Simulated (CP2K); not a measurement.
**HNO (nitroxyl) at HF/STO-3G**

What is the energy change on altering one bond length of HNO (nitroxyl) at HF/STO-3G? 

The results are computed with CP2K 2026.2.

1 further run of the same task is left out (set aside as unsound or not needed).

## Step 1: The system as given

HNO has 3 atoms, charge 0, and is taken as a singlet. As SMILES, `N=O`. Geometry: relaxed at PBE0-D4/def2-TZVP.

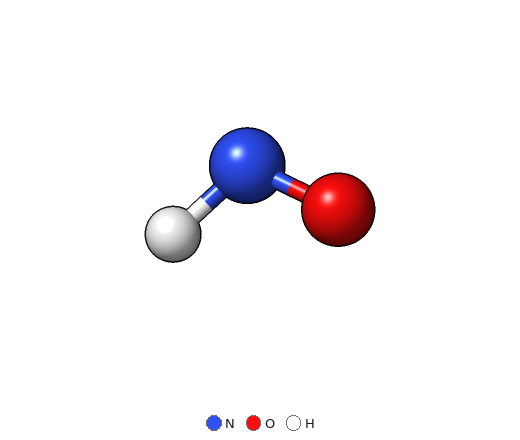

Viewed from a chosen angle; nitrogen blue, oxygen red, hydrogen white.

## Step 2: A single-point energy at HF/STO-3G

Contents of molecule.xyz:

```xyz
3

N     -0.283700     0.312790    -0.117160
O      0.755300     0.397200     0.456500
H     -0.471600    -0.709980    -0.339350
```

Contents of molecule.inp:

```
&GLOBAL
   PROJECT_NAME molecule
   RUN_TYPE ENERGY
   PRINT_LEVEL MEDIUM
&END
&FORCE_EVAL
   METHOD QUICKSTEP
   &DFT
      BASIS_SET_FILE_NAME ./sto_3g.basis
      POTENTIAL_FILE_NAME POTENTIAL
      &QS
         METHOD GAPW
         EPS_DEFAULT 1.0E-10
      &END
      &MGRID
         CUTOFF 280
         REL_CUTOFF 50
         NGRIDS 4
      &END
      &POISSON
         PERIODIC NONE
         POISSON_SOLVER WAVELET
      &END
      &SCF
         SCF_GUESS ATOMIC
         EPS_SCF 1.0E-07
         MAX_SCF 100
         ADDED_MOS 10
         &DIAGONALIZATION
            ALGORITHM STANDARD
         &END
         &MIXING
            METHOD DIRECT_P_MIXING
            ALPHA 0.4
         &END
      &END
      &XC
         &XC_FUNCTIONAL NONE
         &END
         &HF
            FRACTION 1
            &SCREENING
               EPS_SCHWARZ 1.0E-10
            &END
            &MEMORY
               MAX_MEMORY 1050
            &END
         &END
      &END
      &PRINT
         &MOMENTS
            PERIODIC F
            REFERENCE COM
            MAX_MOMENT 1
         &END
         &MO ON
            ENERGIES T
            OCCUPATION_NUMBERS T
            NDIGITS 6
            &EACH
               QS_SCF 0
            &END
            ADD_LAST NUMERIC
         &END
         &LOWDIN ON
         &END
         &HIRSHFELD OFF
         &END
         &MO_MOLDEN ON
            NDIGITS 8
         &END
      &END
   &END
   &SUBSYS
      &CELL
         ABC 11.2 11.2 11.2
         PERIODIC NONE
      &END
      &TOPOLOGY
         COORD_FILE_NAME molecule.xyz
         COORD_FILE_FORMAT XYZ
         &CENTER_COORDINATES
         &END
      &END
      &KIND N
         BASIS_SET STO-3G
         POTENTIAL ALL
         LEBEDEV_GRID 194
         RADIAL_GRID 100
      &END
      &KIND O
         BASIS_SET STO-3G
         POTENTIAL ALL
         LEBEDEV_GRID 194
         RADIAL_GRID 100
      &END
      &KIND H
         BASIS_SET STO-3G
         POTENTIAL ALL
         LEBEDEV_GRID 194
         RADIAL_GRID 100
      &END
   &END
&END
```

The run is started by

```console
OMP_NUM_THREADS=1 cp2k.psmp -i molecule.inp -o molecule.out
```

The log of the run:

```text
CP2K| version string:                                       CP2K version 2026.2
[...]
 GLOBAL| Method name                                                        CP2K
[...]
 GLOBAL| Run type                                                         ENERGY
[...]
 *** WARNING in qs_environment.F:2210 :: More added MOs requested than     ***
 *** available. The full set of unoccupied MOs will be used. Use           ***
 *** 'ADDED_MOS -1' to always use all available MOs and to get rid of this ***
[...]
 DFT| Spin restricted Kohn-Sham (RKS) calculation                            RKS
 DFT| Multiplicity                                                             1
[...]
 DFT| Charge                                                                   0
[...]
 QS| Method:                                                                GAPW
[...]
 QS| Density cutoff [a.u.]:                                                140.0
[...]
 QS| Relative density cutoff [a.u.]:                                        25.0
[...]
                             - Atoms:                                          3
[...]
                             - Spherical basis functions:                     11
[...]
 Number of electrons:                                                         16
[...]
     1 P_Mix/Diag. 0.40E+00    1.0     0.70064374      -127.9853877305 -1.28E+02
[...]
    16 DIIS/Diag.  0.18E-07    0.5     0.00000002      -128.0574215963  2.84E-14
  *** SCF run converged in    16 steps ***
[...]
  Overlap energy of the core charge distribution:               0.00000012547819
  Self energy of the core charge distribution:               -122.12017092992252
  Core Hamiltonian energy:                                    -12.32812580664930
  Hartree energy:                                              37.48328403739017
  Exchange-correlation energy:                                  0.00000000000000
  Hartree-Fock Exchange energy:                               -15.20502804135724
[...]
                     Mulliken Population Analysis
 #  Atom  Element  Kind  Atomic population                           Net charge
       1     N        1          7.061382                             -0.061382
       2     O        2          8.076465                             -0.076465
       3     H        3          0.862153                              0.137847
 # Total charge                             16.000000                  0.000000
[...]
  Dipole moment [Debye]
    X= -0.1491599E+00 Y= -0.1375662E+01 Z= -0.2426578E+00  Total=      1.4048408
 ENERGY| Total FORCE_EVAL ( QS ) energy [hartree]           -128.057421596268284
[...]
```

Run time: 9.9 s. Hardware: 1 thread of Arm Neoverse V2, shared host; peak memory 0.71 GiB.

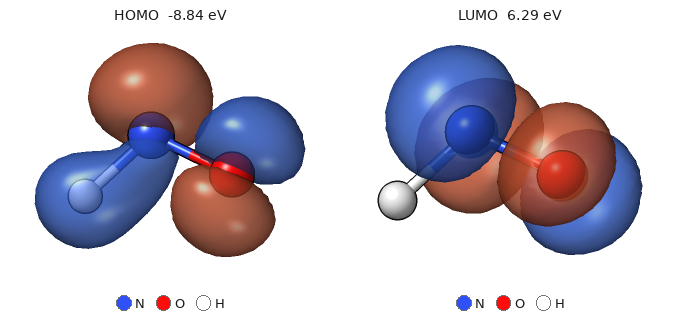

Frontier orbitals of this run, surfaces at ±0.2 Å^-3/2.

## Step 3: The distorted shape

Contents of qs.inp:

```
&global
    project qs
    run_type ENERGY
    print_level MEDIUM
&end

&force_eval
    method QS
    &dft
        basis_set_file_name ./sto_3g.basis
        potential_file_name POTENTIAL
        charge 0
        multiplicity 1
        &qs
            method GAPW
            eps_default 1.0E-10
        &end
        &mgrid
            cutoff 280
            rel_cutoff 50
            ngrids 4
        &end
        &poisson
            periodic NONE
            poisson_solver WAVELET
        &end
        &scf
            scf_guess ATOMIC
            eps_scf 1.0E-06
            max_scf 50
            &ot ON
                minimizer DIIS
                preconditioner FULL_ALL
            &end
            &outer_scf
                eps_scf 1.0E-06
                max_scf 10
            &end
        &end
        &xc
            &xc_functional NONE
            &end
            &hf
                fraction 1
                &screening
                    eps_schwarz 1.0E-10
                    screen_on_initial_p F
                &end
                &interaction_potential
                    potential_type COULOMB
                &end
                &memory
                    max_memory 1050
                &end
            &end
        &end
        &print
            &moments
                periodic F
                reference COM
                max_moment 1
            &end
            &mo_cubes
                nlumo 3
                nhomo -1
                write_cube F
            &end
            &lowdin ON
            &end
            &hirshfeld OFF
            &end
            &mo_molden ON
                ndigits 8
                nlumo 3
            &end
        &end
    &end
    &subsys
        &cell
            abc [angstrom] 11.4 11.4 11.4
            periodic NONE
        &end
        &coord
            N     -0.227324     0.619652    -0.050496
            O      0.811676     0.704062     0.523164
            H     -0.471600    -0.709980    -0.339350
        &end
        &topology
            &center_coordinates
            &end
        &end
        &kind N
            basis_set STO-3G
            potential ALL
            lebedev_grid 194
            radial_grid 100
        &end
        &kind O
            basis_set STO-3G
            potential ALL
            lebedev_grid 194
            radial_grid 100
        &end
        &kind H
            basis_set STO-3G
            potential ALL
            lebedev_grid 194
            radial_grid 100
        &end
    &end
&end
```

The run is started by

```console
OMP_NUM_THREADS=1 cp2k.psmp -i qs.inp > qs.out 2>&1
```

The log of the run:

```text
CP2K| version string:                                       CP2K version 2026.2
[...]
 GLOBAL| Method name                                                        CP2K
[...]
 GLOBAL| Run type                                                         ENERGY
[...]
 DFT| Spin restricted Kohn-Sham (RKS) calculation                            RKS
 DFT| Multiplicity                                                             1
[...]
 DFT| Charge                                                                   0
[...]
 QS| Method:                                                                GAPW
[...]
 QS| Density cutoff [a.u.]:                                                140.0
[...]
 QS| Relative density cutoff [a.u.]:                                        25.0
[...]
                             - Atoms:                                          3
[...]
                             - Spherical basis functions:                     11
[...]
 Number of electrons:                                                         16
[...]
     1 OT DIIS     0.15E+00    1.0     1.29270029      -115.1850787515 -1.15E+02
[...]
    11 OT DIIS     0.15E+00    0.5     0.00000059      -128.0154757453 -1.59E-11
  *** SCF run converged in    11 steps ***
[...]
  Overlap energy of the core charge distribution:               0.00000008729302
  Self energy of the core charge distribution:               -122.12017092992252
  Core Hamiltonian energy:                                    -12.54695693290303
  Hartree energy:                                              37.66687560032045
  Exchange-correlation energy:                                  0.00000000000000
  Hartree-Fock Exchange energy:                               -15.09101802329391
[...]
                     Mulliken Population Analysis
 #  Atom  Element  Kind  Atomic population                           Net charge
       1     N        1          6.966408                              0.033592
       2     O        2          8.076044                             -0.076044
       3     H        3          0.957548                              0.042452
 # Total charge                             16.000000                  0.000000
[...]
  Dipole moment [Debye]
    X= -0.4262825E-01 Y= -0.9061268E+00 Z= -0.1296578E+00  Total=      0.9163482
[...]
 HOMO - LUMO gap [eV] :   14.356810
 ENERGY| Total FORCE_EVAL ( QS ) energy [hartree]           -128.015475745334214
[...]
```

Run time: 33 s. Hardware: 1 thread of Arm Neoverse V2, shared host; peak memory 0.71 GiB.

## Step 4: Summary of results

At HF/STO-3G:

| quantity | value |
| --- | --- |
| first shape: total energy | -128.05742 Eh |
| first shape: dipole moment | 1.40 D |
| first shape: HOMO energy | -8.84 eV |
| first shape: LUMO energy | 6.29 eV |
| first shape: HOMO–LUMO gap | 15.14 eV |
| distorted shape: total energy | -128.01548 Eh |
| distorted shape: dipole moment | 0.92 D |
| distorted shape: HOMO energy | -8.30 eV |
| distorted shape: LUMO energy | 6.06 eV |
| distorted shape: HOMO–LUMO gap | 14.36 eV |
| energy change with the N1–H3 bond stretched from 1.063 to 1.382 Å | 1.141 eV |

What this shows: With the N1–H3 bond stretched from 1.063 to 1.382 Å the energy rises by 1.14 eV (110 kJ/mol). The first shape isn't relaxed at this level, so the change isn't measured from a minimum. The minimal basis adds a large error of its own.
